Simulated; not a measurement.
```xyz
32
Lattice="8.1584 0.0000 0.0000 0.0000 8.1584 0.0000 0.0000 0.0000 8.1584" Properties=species:S:1:pos:R:3 pbc="T T T"
Er    0.0000    0.0000    0.0000
Er    0.0000    4.0792    4.0792
Er    4.0792    0.0000    4.0792
Er    4.0792    4.0792    0.0000
Si    0.0000    2.0396    2.0396
Si    0.0000    6.1188    6.1188
Si    4.0792    2.0396    6.1188
Si    4.0792    6.1188    2.0396
Si    2.0396    2.0396    0.0000
Si    2.0396    6.1188    4.0792
Si    6.1188    2.0396    4.0792
Si    6.1188    6.1188    0.0000
Si    2.0396    0.0000    2.0396
Si    2.0396    4.0792    6.1188
Si    6.1188    0.0000    6.1188
Si    6.1188    4.0792    2.0396
Er    0.0000    0.0000    4.0792
Er    0.0000    4.0792    0.0000
Er    4.0792    0.0000    0.0000
Er    4.0792    4.0792    4.0792
Si    0.0000    2.0396    6.1188
Si    0.0000    6.1188    2.0396
Si    4.0792    2.0396    2.0396
Si    4.0792    6.1188    6.1188
Si    2.0396    2.0396    4.0792
Si    2.0396    6.1188    0.0000
Si    6.1188    2.0396    0.0000
Si    6.1188    6.1188    4.0792
Si    2.0396    0.0000    6.1188
Si    2.0396    4.0792    2.0396
Si    6.1188    0.0000    2.0396
Si    6.1188    4.0792    6.1188
```

Space group Pm-3m; started from the AuCu3 prototype, which need not be the ambient phase; the SCF solution may not be the lowest one; no Hubbard U on the f states and no spin–orbit coupling; spin-polarised.

Computed with DFT PBE, scalar-relativistic, plane waves, PAW.

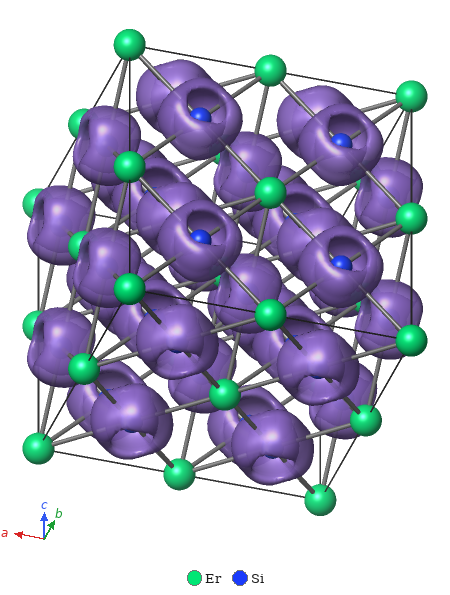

ErSi₃. Isosurface of the electron localisation function at 0.7 (purple), seen at an oblique angle. Core shells and regions of very low density are left out. Sticks mark near contacts.

Core electrons are frozen (PAW), and the valence fields are smoothed inside the atomic spheres.

Identify the bonds, lone pairs and shells in this picture.

The ELF exceeds this value in 24 regions wrapped around Si (the valence shell of each), counted in one cell of 32 atoms. Regions shared between cells count once.

Values along some short contacts:
Er–Si (2.88 Å): the ELF peaks at about 0.75 in the valence shell of Si, 0.9 Å from its nucleus, and is about 0.20 at the midpoint.

What Bader charges does the calculation give?

Electrons move from Er towards Si. Bader charges: Er +1.22 and Si −0.41 e.

How are the moments arranged in this solution?

Antiferromagnetic in this solution, which needn't be the ground state, with every nearest magnetic neighbour opposed; site moments Er: +2.5 μB (×4) and −2.5 μB (×4) in one cell of 32 atoms.

Time and hardware: the PBE single point behind this (8 atoms in its input) took 53 s (wall time) on 2 threads of Arm Neoverse V2, with a peak memory of 1.1 GiB. Launch command: `dft run input.yaml --threads 2 --pin off --max-ram 2662MiB --backend cpu --events-out ev --progress --plain --runs-dir out`. The host was shared, and the program was a development build.
